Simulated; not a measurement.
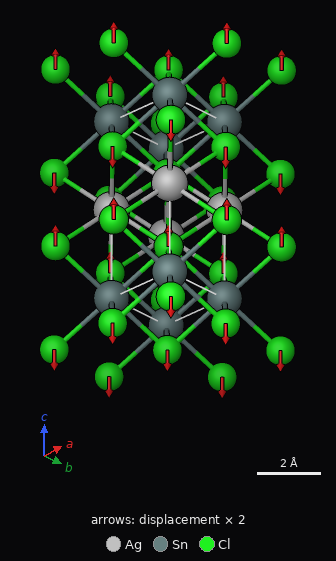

This is a relaxation of solid AgSnCl₂ (a generated structure, set up in P-3m1) (coarse preliminary run). The starting structure is drawn; red arrows show the displacements (the part carried along by the change of the cell is left out), 2 times their true length.

A ball-and-stick model of the cell of the calculation, seen from a free direction.

Computed with an electronic-structure code, DFT PBE, scalar-relativistic, plane waves, PAW. Settings: plane-wave cutoff 420 eV; k-point mesh 6 × 6 × 4; occupations gaussian; smearing width 0.1 eV; no spin polarisation; cell and atoms relaxed; force threshold 0.04 eV/Å; at most 70 steps.

> Describe the change and its energy.

The largest moves relative to the cell, 0.37 Å, are those of Cl atoms. Ag and Sn stay in place. Cell: a = b 3.606 → 3.615 Å (+0.3 %), c 5.854 → 8.441 Å (+44.2 %). Volume +45.0 %. Near-neighbour distances that change, for instance: Cl–Sn 2.520 → 3.196 Å, Ag–Cl 2.570 → 2.756 Å. Bond angles that change, for instance: Cl–Ag–Cl 89.1° → 82.0°, Ag–Cl–Ag 89.1° → 82.0°, Cl–Ag–Cl 90.9° → 98.0°. The space group stays P-3m1 (No. 164). After 12 accepted moves (15 points after the start) the energy has fallen by 1260 meV per atom. The largest force component goes from 2.4 to 0.0093 eV/Å. Pressure: 52.63 GPa at the start and −0.06 GPa at the end. The line search rejected the trial step at point 7 of the run, counted from 0. At 2 points the geometry stayed and the basis and grid were re-selected for the new cell (energy shift of 39.2 meV per atom at most each time).

Time and hardware: the PBE cell relaxation behind this (4 atoms in its input) took 52 s on one thread of Arm Neoverse V2, with a peak memory of 0.4 GiB. The command was `dft run input.yaml --threads 1 --pin off --max-ram 2560MiB --backend cpu --events-out ev --progress --plain --runs-dir out`. The host was shared, so the time is rough. The program was a development build.
